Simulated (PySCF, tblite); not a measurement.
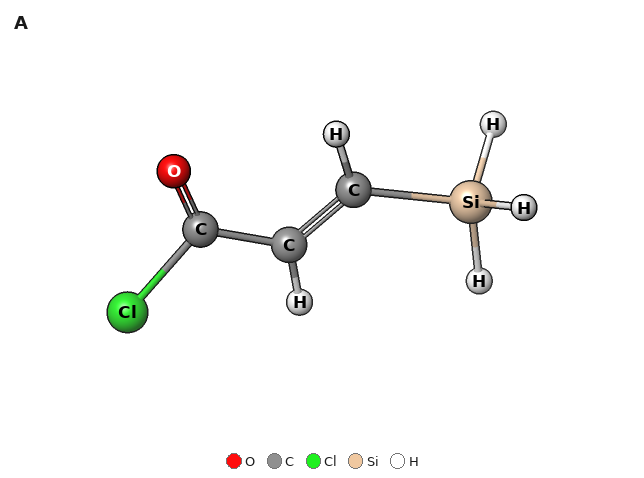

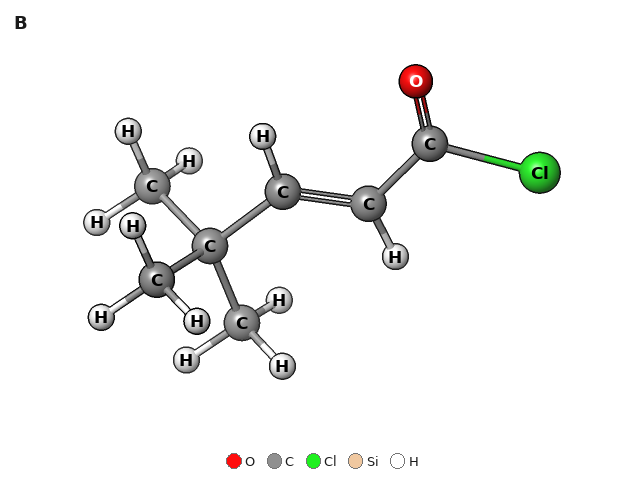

Two related species, optimised with GFN2-xTB; properties computed with PySCF 2.14.0. Both: charge 0, singlet.

What are A and B?

Answer. A is C3H5ClOSi (O=C(Cl)/C=C/[SiH3]), B is C7H11ClO (CC(C)(C)/C=C/C(=O)Cl).

Compare them. With PBE0/pcSseg-1: dipole moment (D), HOMO–LUMO gap (eV), HOMO energy (Kohn–Sham orbital) (eV), shielding of O (ppm), Hirshfeld charge of O (e), IAO charge of O (e). With GFN2-xTB: mean O–C length (Å).

```
                            quantity       A       B
                   dipole moment (D)    3.43    4.50
                  HOMO–LUMO gap (eV)    6.03    6.33
HOMO energy (Kohn–Sham orbital) (eV)   −8.61   −8.34
                shielding of O (ppm)  −230.4  −210.3
           Hirshfeld charge of O (e)   −0.20   −0.21
                 IAO charge of O (e)   −0.36   −0.37
                 mean O–C length (Å)   1.189   1.190
```

Each is one conformer, and GFN2-xTB frequency runs at these geometries show minima.

The geometry is semi-empirical. Around Si such bond lengths and angles can be off by a tenth of an ångström or more and by several degrees, and values that hang on the shape move with them.

Run times: of two of the runs behind this (PBE0/pcSseg-1 NMR shielding; inputs of 11 to 20 atoms), the shorter took 43 s of wall time and the longer 2 min, on one thread (processor not recorded).
